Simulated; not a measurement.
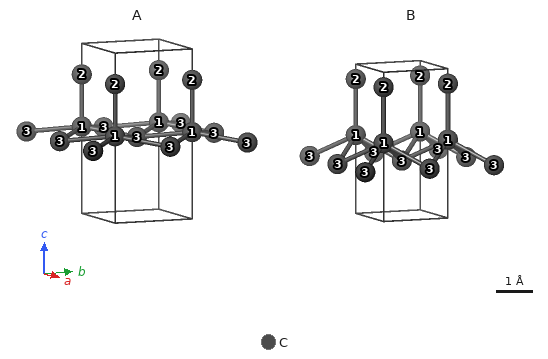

Two geometries of solid C (a generated structure, set up in P4mm) (coarse preliminary run), drawn at one scale. One is the start of a relaxation, the other its converged end. A ball-and-stick model of the cell of the calculation, seen slightly off an axis.

Computed with DFT PBE, scalar-relativistic, plane waves, PAW. (plane-wave cutoff 420 eV; k-point mesh 8 × 8 × 4; occupations gaussian; smearing width 0.1 eV; no spin polarisation; cell and atoms relaxed; force threshold 0.04 eV/Å; at most 70 steps)

Which one is relaxed?

Answer. Structure A is the relaxed one. The energy falls by 2.653 eV per cell of the calculation in 16 accepted moves (20 points after the start). The largest force component goes from 2.6 to 0.0076 eV/Å. Pressure: 95.83 GPa at the start and 0.06 GPa at the end. The line search rejected the trial step at point 9 of the run. The SCF was repeated 3 times at an unchanged geometry on a basis and grid sized afresh for the cell, which shifted the energy by 0.159 eV per cell of the calculation at most. The largest move relative to the cell is that of C3, 0.46 Å along +c. Cell: a = b 1.957 → 2.345 Å (+19.8 %), c 4.200 → 4.784 Å (+13.9 %). Volume +63.5 %. Among the contacts that change: C1–C1 1.957 → 2.345 Å, C1–C3 1.531 → 1.672 Å, C1–C2 1.575 → 1.467 Å. Bond angles that change, for instance: C3–C1–C3 129.4° → 165.1°, C2–C1–C3 115.3° → 97.4°, C3–C1–C3 79.5° → 89.0°. The space group stays P4mm (No. 99). The run took 49 s on 1 thread of Intel(R) Xeon(R) Processor @ 2.50GHz (Skylake/Cascade Lake), on a shared host, peak memory 0.31 GiB.

Limits of the set-up: the k-point mesh is coarse for a cell with partly filled bands.
